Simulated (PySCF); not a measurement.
TaC (quartet)

```yaml
atoms:
  - { symbol: Ta, position_ang: [0.0000, 0.0000, -0.1098] }
  - { symbol: C, position_ang: [0.0000, 0.0000, 1.6562] }
```

Core potentials replace the inner electrons of Ta.

Theory: PySCF 2.14.0, PBE0/def2-TZVPP, non-relativistic Hamiltonian with scalar-relativistic core potentials where named, at a bond length of 1.766 Å.

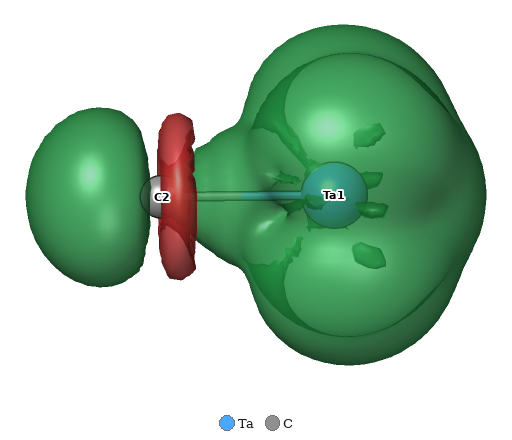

Figure 1. Isosurfaces of the spin density (α minus β) at +0.04 (green) and −0.04 e/Å³ (red), seen from one side.

> Describe the spin distribution.

The unpaired spin (3 electrons) lies mostly on Ta1 (about 2.4) and C2 (about 0.6), in electrons by Hirshfeld's partition.

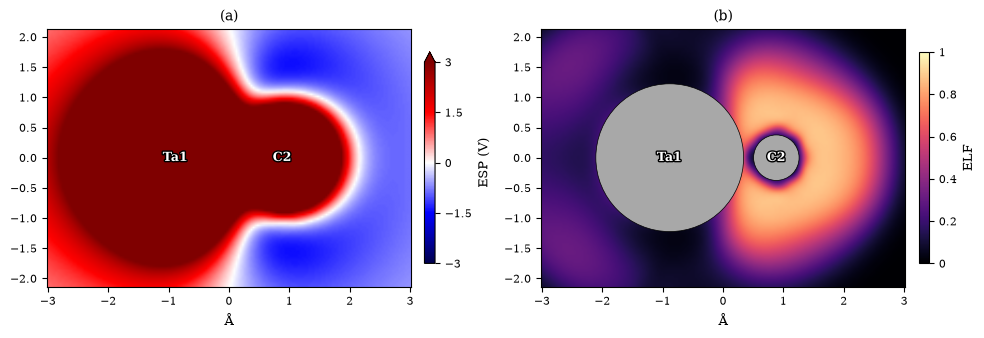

Figure 2. (a) electrostatic potential; (b) ELF on a plane that holds the molecular axis. Grey discs cover the atomic cores in the ELF map.

> Describe what can be read from this map.

- The section cuts through Ta and C sites.
- C–Ta (1.77 Å): the ELF peaks at about 0.65 in the valence shell of C, 0.6 Å from its nucleus, and is about 0.35 at the midpoint.
- In this plane, outside the dense part of the molecule, the potential is most negative (−1.4 V) near C2.

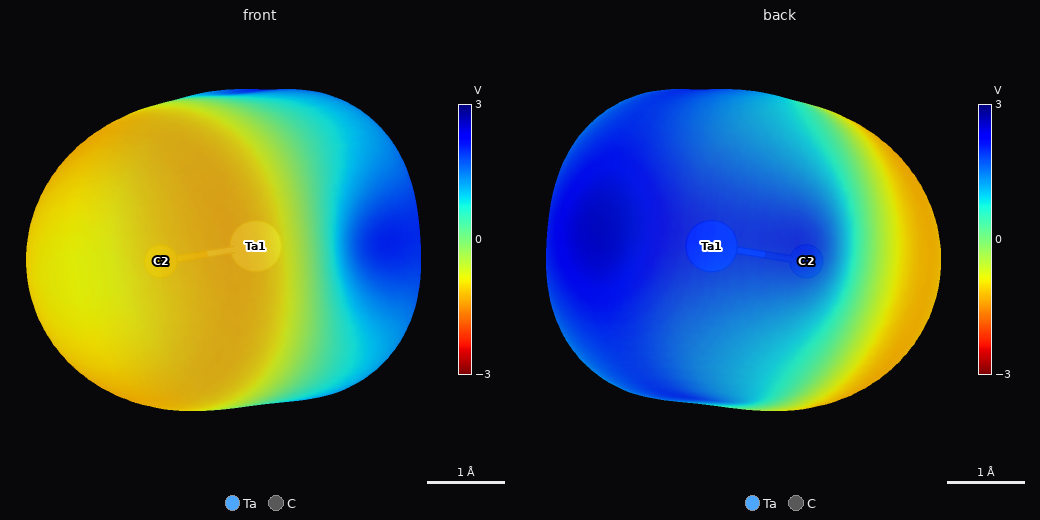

Figure 3. The electrostatic potential painted on the density surface at 0.002 e/bohr³, seen from the front and from behind; red is negative and blue positive.

> Describe the electrostatic potential map.

The most negative region (about −1.3 V, or −30 kcal/mol for a unit charge) lies over C2, the most positive (about +2.6 V, or +60 kcal/mol for a unit charge) over Ta1.
